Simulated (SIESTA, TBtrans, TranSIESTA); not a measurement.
# Green-function transport: two K(100) faces with their outer planes 3.2 Å apart, part 5 of 5

How does two K(100) faces with their outer planes 3.2 Å apart carry current as the voltage rises? The current runs along the third cell vector; the first and last atoms are layers of the leads.

SIESTA 5.4.2, TranSIESTA 5.4.2 and TBtrans 5.4.2; PBEsol, numerical atomic orbitals (SZP), PseudoDojo norm-conserving files converted to PSML; Green functions with half-infinite leads (the session's first sound run).

So far, transmission at the Fermi level: step 4 (T(E) at 0 V, case first run) 1.14; step 13 (bias 1.5 V) 0.561; step 16 (case bias reversed, bias -0.25 V) 1.06; step 17 (case bias reversed, bias -0.5 V) 0.981; step 19 (case bias reversed, bias -0.75 V) 0.922.

### Step 20. The series together

The runs compared:

| bias (V) | current (A, both spins) |
| --- | --- |
| -0.75 | -5.23e-5 |
| -0.5 | -3.93e-5 |
| -0.25 | -2.11e-5 |
| 0.25 | 2.11e-5 |
| 0.5 | 3.93e-5 |
| 0.75 | 5.23e-5 |
| 1 | 6.19e-5 |
| 1.25 | 6.84e-5 |
| 1.5 | 7.68e-5 |

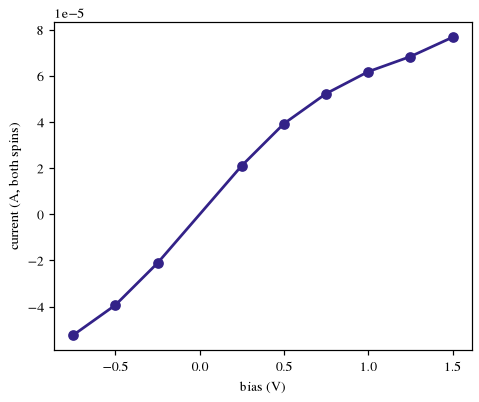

The series as plots.

The runs together. Transmission against energy, zero at the mean Fermi level:

| energy (eV) | -0.75 = 0.75 | -0.25 = 0.25 | 1 | 1.5 |
| --- | --- | --- | --- | --- |
| -1.000 | 0.386 | 0.580 | 0.317 | 0.190 |
| -0.800 | 0.485 | 0.661 | 0.407 | 0.324 |
| -0.600 | 0.615 | 0.774 | 0.535 | 0.415 |
| -0.400 | 0.659 | 0.861 | 0.640 | 0.519 |
| -0.200 | 0.826 | 0.980 | 0.728 | 0.646 |
| 0.000 | 0.922 | 1.06 | 0.868 | 0.561 |
| 0.200 | 1.03 | 1.18 | 0.838 | 0.767 |
| 0.400 | 0.913 | 1.34 | 0.897 | 0.723 |
| 0.520 | 0.950 | 1.36 | 0.928 | 0.804 |
| 0.600 | 1.11 | 1.22 | 0.885 | 0.951 |
| 0.800 | 0.949 | 1.18 | 1.17 | 1.06 |
| 0.880 | 1.11 | 0.972 | 1.16 | 1.07 |
| 0.920 | 1.19 | 0.876 | 1.24 | 1.03 |
| 1.000 | 1.17 | 0.849 | 1.21 | 1.01 |

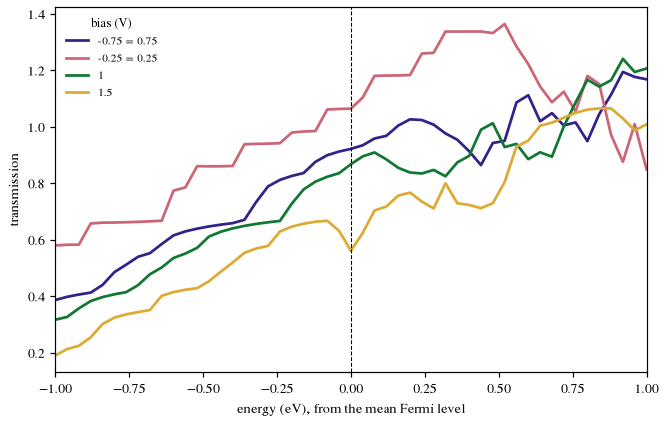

Transmission against energy.

### Step 21. The I-V curve, case bias reversed

This step: PBEsol, numerical atomic orbitals (SZP), PseudoDojo norm-conserving files converted to PSML; open system by non-equilibrium Green functions (SIESTA post-processed).

The current through one cell, both spins by bias:

| bias (V) | self-consistent (μA) | from the zero-bias transmission (μA) |
| --- | --- | --- |
| 0.000 | 0 | 0 |
| -0.250 | -21.1 | -21.8 |
| -0.500 | -39.3 | -43.7 |
| -0.750 | -52.3 | -65.6 |

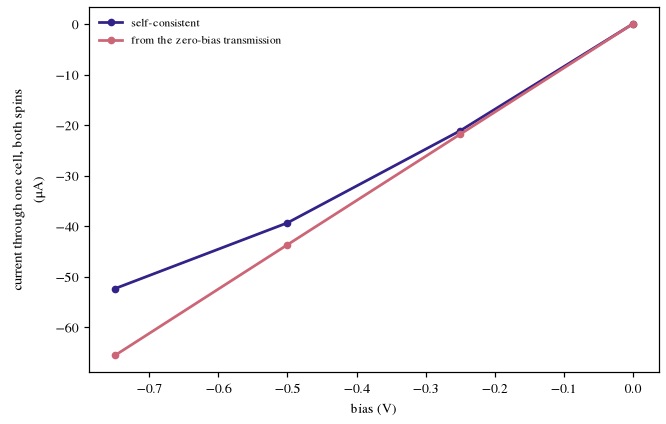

Current through one cell, both spins against bias.

### Step 22. The junction at zero bias: weight = 0.01 and history = 3

This step: PBEsol, numerical atomic orbitals (SZP), PseudoDojo norm-conserving files converted to PSML; open system by non-equilibrium Green functions (TranSIESTA 5.4.2).

Changed here: weight 0.01, history 3. The mixing changes the road to self-consistency and should leave the result alone.

The input, DEV.fdf:

```
SystemLabel DEV
NumberOfAtoms 12
NumberOfSpecies 1
%block ChemicalSpeciesLabel
  1 19 K
%endblock ChemicalSpeciesLabel
LatticeConstant 1.0 Ang
%block LatticeVectors
  5.280000 0.000000 0.000000
  0.000000 5.280000 0.000000
  0.000000 0.000000 32.240000
%endblock LatticeVectors
AtomicCoordinatesFormat Ang
%block AtomicCoordinatesAndAtomicSpecies
  0.000000 0.000000 1.320000 1
  2.640000 2.640000 3.960000 1
  0.000000 0.000000 6.600000 1
  2.640000 2.640000 9.240000 1
  0.000000 0.000000 11.880000 1
  2.640000 2.640000 14.520000 1
  0.000000 0.000000 17.720000 1
  2.640000 2.640000 20.360000 1
  0.000000 0.000000 23.000000 1
  2.640000 2.640000 25.640000 1
  0.000000 0.000000 28.280000 1
  2.640000 2.640000 30.920000 1
%endblock AtomicCoordinatesAndAtomicSpecies
XC.Functional GGA
XC.Authors PBEsol
PAO.BasisSize SZP
PAO.EnergyShift 0.01 Ry
PAO.SplitNorm 0.15
Mesh.Cutoff 300 Ry
ElectronicTemperature 300 K
Spin non-polarized
MaxSCFIterations 200
SCF.MustConverge true
SCF.DM.Tolerance 0.002
SCF.H.Tolerance 0.03 eV
TS.SCF.DM.Tolerance 0.0001
TS.SCF.H.Tolerance 2.205e-04 Ry
SCF.Mixer.Method Pulay
SCF.Mixer.Weight 0.01
SCF.Mixer.History 3
WriteMullikenPop 1
%block kgrid.MonkhorstPack
  6 0 0 0.0
  0 6 0 0.0
  0 0 2 0.0
%endblock kgrid.MonkhorstPack
%block TS.Elecs
  Left
  Right
%endblock TS.Elecs
%block TS.Elec.Left
  HS ELEC.TSHS
  DM-init bulk
  chemical-potential Left
  semi-inf-direction -A3
  electrode-position 1
  bulk true
  Eta 0.0001 eV
  Out-of-core true
  tbt.Out-of-core false
%endblock TS.Elec.Left
%block TS.Elec.Right
  HS ELEC.TSHS
  DM-init bulk
  chemical-potential Right
  semi-inf-direction +A3
  electrode-position end -1
  bulk true
  Eta 0.0001 eV
  Out-of-core true
  tbt.Out-of-core false
%endblock TS.Elec.Right
%block TS.ChemPots
  Left
  Right
%endblock TS.ChemPots
%block TS.ChemPot.Left
  mu V/2
  contour.eq
    begin
      C-Left
      T-Left
    end
%endblock TS.ChemPot.Left
%block TS.Contour.C-Left
  part circle
  from -60.0 eV + V/2 to -10 kT + V/2
  points 40
  method g-legendre
%endblock TS.Contour.C-Left
%block TS.Contour.T-Left
  part tail
  from prev to inf
  points 10
  method g-fermi
%endblock TS.Contour.T-Left
%block TS.ChemPot.Right
  mu -V/2
  contour.eq
    begin
      C-Right
      T-Right
    end
%endblock TS.ChemPot.Right
%block TS.Contour.C-Right
  part circle
  from -60.0 eV - V/2 to -10 kT - V/2
  points 40
  method g-legendre
%endblock TS.Contour.C-Right
%block TS.Contour.T-Right
  part tail
  from prev to inf
  points 10
  method g-fermi
%endblock TS.Contour.T-Right
TS.Elecs.Neglect.Principal true
TS.Contours.Eq.Pole 2.5 eV
%block TS.Contours.nEq
  neq
%endblock TS.Contours.nEq
%block TS.Contour.nEq.neq
  part line
  from -|V|/2 - 5 kT to |V|/2 + 5 kT
  delta 0.02 eV
  method mid-rule
%endblock TS.Contour.nEq.neq
Diag.ParallelOverK true
SaveElectrostaticPotential true
DM.UseSaveDM true
SolutionMethod transiesta
TS.Voltage 0 eV
TS.SCF.dQ.Converge false
TS.Contours.nEq.Eta 0.005 eV
```

Command:

```console
> OMP_NUM_THREADS=1 mpirun -n 4 siesta DEV.fdf > main.v0.scf0.out
```

Log:

```text
[...]
initatomlists: Number of atoms, orbitals, and projectors:     12    96   216
siesta: k-grid: Number of k-points = 46
ts: Voltage                                         =    0.0000 Volts
Attempting to read DM, EDM from TSDE file... Failed...
Attempting to read DM from file... Failed...
InitMesh: MESH = 60 x 60 x 360 = 1296000
[...]
iscf     Eharris(eV)        E_KS(eV)     FreeEng(eV)     dDmax    Ef(eV) dHmax(eV)
[...]
ts-scf:   14   -12931.361219   -12931.361403   -12931.361403  0.000003 -2.800016  0.003327
[...]
ts-scf:   16   -12931.354556   -12931.356574   -12931.356574  0.000109 -2.800016  0.002732
ts-q:    35.738    35.734     0.265    35.734     0.265  0.237E-02
ts-scf:   17   -12931.356276   -12931.356425   -12931.356425  0.000012 -2.800016  0.002687
[...]
SCF Convergence by DM+H criterion
max |DM_out - DM_in|         :     0.0000124523
max |H_out - H_in|      (eV) :     0.0026870218
     Q(TS) - Q(dev)          :     0.0023714541
SCF cycle converged after 17 iterations
Total charge                  [Q]  :    108.00237
Excess charge                [dQ]  :  2.37145E-03
siesta:         Total =   -9786.434893
siesta:         Fermi =      -2.800016
Job completed
```

Wall time 32 s (4 MPI ranks of Arm Neoverse V1, shared host); peak memory 1 GiB.

Numbers from this step:

- excess charge of the open region: 0.00237 e

The potential energy less E_F, planar mean oscillates, so the rows of the table below give means over windows of 2.69 Å about each position, cut where the curve ends. Its maxima inside the range that stand out by 2 % of the span (Å: eV): 2.6: 0.897, 5.3: 0.906, 7.9: 0.911, 10.6: 0.927, 13.3: 0.855, 16.1: 1.54, 19.1: 0.863, 21.8: 0.913, 24.3: 0.909, 27.0: 0.906, 29.6: 0.897. Its minima: 1.3: -5.83, 3.9: -5.95, 6.6: -5.93, 9.2: -5.94, 11.9: -5.92, 14.5: -5.95, 17.7: -5.95, 20.3: -5.92, 23.0: -5.94, 25.6: -5.93, 28.3: -5.95, 30.9: -5.95.

Electrostatic, planar mean. Potential energy less E_F, planar mean against z; means over each step:

| z (Å) | potential energy less E_F, planar mean (eV) |
| --- | --- |
| 1.34 | -1.37 |
| 4.04 | -1.37 |
| 6.73 | -1.36 |
| 9.42 | -1.35 |
| 12.11 | -1.37 |
| 14.80 | -1.21 |
| 17.48 | -1.22 |
| 20.18 | -1.37 |
| 22.87 | -1.35 |
| 25.56 | -1.36 |
| 28.25 | -1.37 |
| 30.94 | -1.48 |

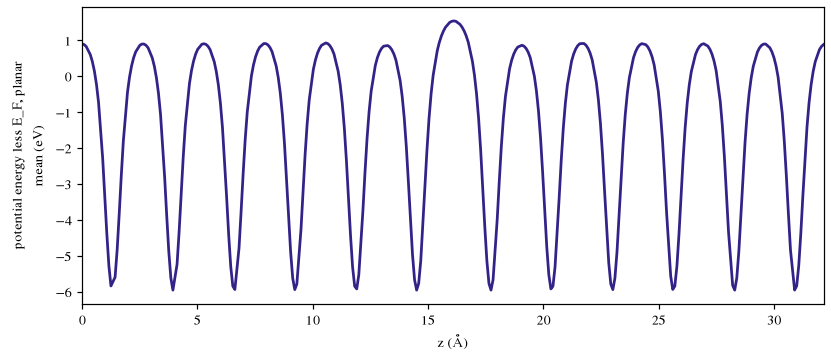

Potential energy less E_F, planar mean, plotted against z.

The open region is not held to a fixed charge; it ends 0.0024 electron over neutrality, which is small.

### Step 23. Transmission at zero bias: weight = 0.01 and history = 3

This step: PBEsol, numerical atomic orbitals (SZP), PseudoDojo norm-conserving files converted to PSML; open system by non-equilibrium Green functions (TBtrans 5.4.2).

The input, TBT.fdf:

```
TS.Voltage 0 eV
%block TBT.k
  10 0 0 0.0
  0 10 0 0.0
  0 0 1 0.0
%endblock TBT.k
%block TBT.Contour.line
  from -1.02 eV to 1.02 eV
  delta 0.04 eV
  method mid-rule
%endblock TBT.Contour.line
TBT.T.Bulk true
TBT.DOS.Gf true
TBT.T.Eig 0
TBT.Elecs.Eta 0.0001 eV
%include DEV.fdf
```

Command:

```console
> OMP_NUM_THREADS=1 mpirun -n 4 tbtrans TBT.fdf > main.v0.tbt0.out
```

Log:

```text
[set-up: chosen lines alone; mixer, timer, moment and ruler lines and repeats of a warning are left out throughout]
                           *  WELCOME TO TBtrans  *
reinit: Reading from file TBT.fdf
reinit: System Label: DEV
tbt: Number of transport k-points = 52
tbt: Electronic temperature (reference)             =  300.0000 K
tbt: No applied bias
tbt:           >> Electrodes <<
tbt: >> Left
tbt:   Chemical shift                               =    0.000000 eV
tbt:   Electronic temperature                       =  300.000000 K
[...]
tbt:   Chemical shift                               =    0.000000 eV
tbt:   Electronic temperature                       =  300.000000 K
tbt:   Electrode self-energy imaginary Eta          =  0.1000E-03 eV
ts:              >> TBtrans contour <<
 Left principal cell is perfect!
 Right principal cell is perfect!
Region (4): [A]-device
  [ 5 -- 8 ]
  [ 1 -- 4 ]
  [ 5 -- 8 ]
  [ 9 -- 12 ]
  [ 5 -- 8 ]
Region (2): [TRI] device region
tbt: [memory] sum of electrode and sparse: 594.500 kB
tbt: Estimated file size of DEV.TBT.nc: 1.006 MB
[...]
Currents (ensure entire Fermi function window):
Left -> Right, V [V] / I [A]:  0.00000     V /  0.00000     A
Left -> Right, V [V] / P [W]:  0.00000     V /  0.00000     W
```

Elapsed: 5 s, on 4 MPI ranks; peak memory 0.22 GiB.

Numbers from this step:

* transmission at the Fermi level: 1.139
* thermopower: -3.826 μV/K

One spin. Table of transmission by energy, zero at the Fermi level:

| energy (eV) | transmission |
| --- | --- |
| -1.000 | 0.592 |
| -0.800 | 0.655 |
| -0.600 | 0.815 |
| -0.400 | 0.916 |
| -0.200 | 1.00 |
| 0.000 | 1.14 |
| 0.200 | 1.27 |
| 0.400 | 1.36 |
| 0.600 | 1.42 |
| 0.800 | 1.26 |
| 0.840 | 1.39 |
| 0.960 | 1.53 |
| 1.000 | 1.47 |

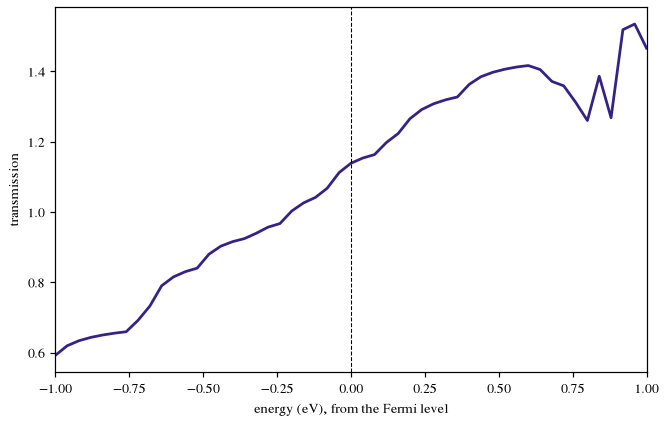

Transmission against energy.

The conductance is 1.13 G0, within 0.5 % of that of the case first run. Per area that is a resistance of 0.00318 Ω µm², or 0.189 fΩ m² once the contact resistance of the lead's 1.203 channels (thermal mean) is taken off.

### Step 24. Current against voltage, case weight 0.01, history 3

This step: PBEsol, numerical atomic orbitals (SZP), PseudoDojo norm-conserving files converted to PSML; open system by non-equilibrium Green functions (SIESTA post-processed).

The run finished with changed settings (weight = 0.01 and history = 3); it serves as a test.

### Step 25. What came out

| Property | Result |
| --- | --- |
| conductance, first run | 1.13 G₀ |
| conductance, weight 0.01, history 3, no harm here | 1.13 G₀ |
| current at 1.5 V, first run | 76.8 μA |
| current at -0.75 V, bias reversed | -52.3 μA |

In words: The junction conducts 1.13 G0 at zero bias and carries 76.8 μA at 1.5 V. At ±0.75 V the two polarities carry the same current, as the symmetry of the junction demands. In the case first run the junction passes 94 % of what the lead's channels allow, close to ballistic. At 1.5 V the self-consistent current is 0.59 times what the zero-bias transmission gives. The geometry stands as built, unrelaxed. The transverse mesh and the energy step were not refined, so the conductance is not shown to be converged. TranSIESTA warns that the electrodes have fewer than the 20 k-points along the current that it recommends. Of the session's 34 records, 12 are not shown: repeated electrode runs and relaxations, cycles of the same form as earlier ones, some side tests of settings, or summaries that rest on unsound runs.

[Logs are printed without paths, hosts, clocks, repeated set-up lines and the standing remarks that a program may print on its own settings, such as how far it seeks lower states.]

[Hosts, paths, dates, database ids (printed as entryN), source tags and the programs' standing remarks are cut or masked in the printed files.]

[The hand estimate by Mott's formula is printed only where it lies within 25 % of the full integral.]
